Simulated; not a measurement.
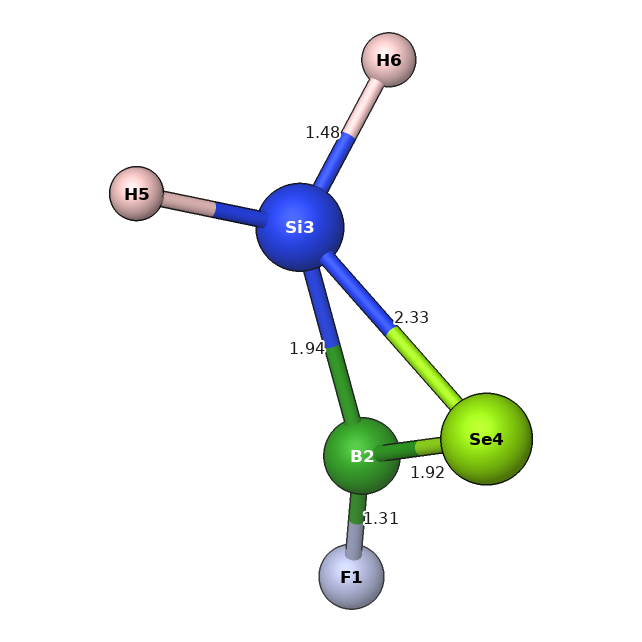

The numbers beside the sticks are distances in Å. Sticks don't show bond order. The computed structure is the end point of a PBE0-D4/def2-TZVP optimisation.

Assign a bond order to each marked bond.

Answer. F1–B2 single; B2–Si3 single; B2–Se4 single; Si3–Se4 single; Si3–H6 single.

Give the structure as SMILES.

Answer. FB1[SiH2][Se]1

Timing: the PBE0-D4/def2-TZVP relaxation behind this (6 atoms in its input) took 30 s of wall time on 2 threads of Arm Neoverse V1. The host was shared with other jobs. The program was a development build.
